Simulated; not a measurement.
# MoS₂, MoSe₂ and MoTe₂: how the bands change down the column

MoS₂, MoSe₂ and MoTe₂ in single layers of one structure, each computed with PBE. They differ in one element alone, S, Se and Te, which stand in one column of the periodic table. Each panel has its zero at its own valence-band top.

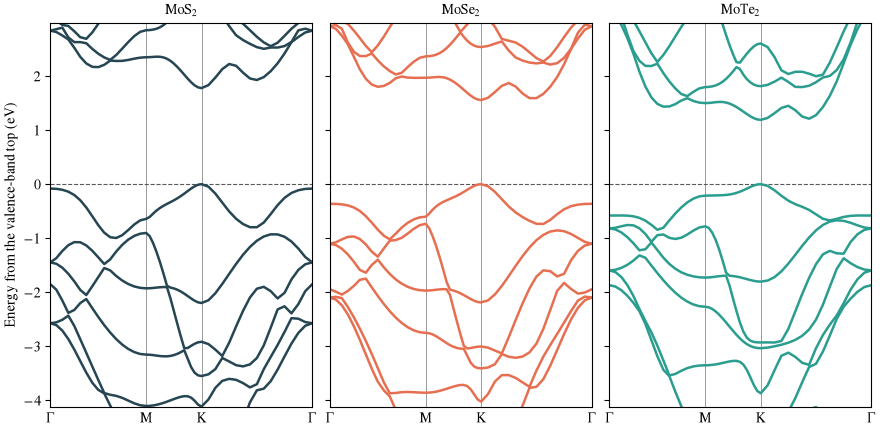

| compound | a (Å) | gap on the path (eV) | kind | valence top | conduction bottom |
| --- | --- | --- | --- | --- | --- |
| MoS₂ | 3.15 | 1.78 | direct | K | K |
| MoSe₂ | 3.28 | 1.56 | direct | K | K |
| MoTe₂ | 3.50 | 1.19 | direct | K | K |

From MoS₂ to MoTe₂ the gap falls at each step, from 1.78 to 1.19 eV. All three gaps are direct on this path. Spin–orbit coupling is left out, which matters most for the heaviest of them.

What the underlying runs cost (SCF, bands and DOS, PBE-D3(BJ), 3 atoms, k-mesh 18×18×1, cutoff 420 eV), on shared hosts:

| formula | hardware | wall time |
| --- | --- | --- |
| MoS2 | 2 threads of Arm Neoverse N1 | 19 s |
| MoSe2 | 2 threads of Intel Xeon Platinum 8488C (Sapphire Rapids) | 14 s |
| Te2Mo | 2 threads of Arm Neoverse V1 | 24 s |
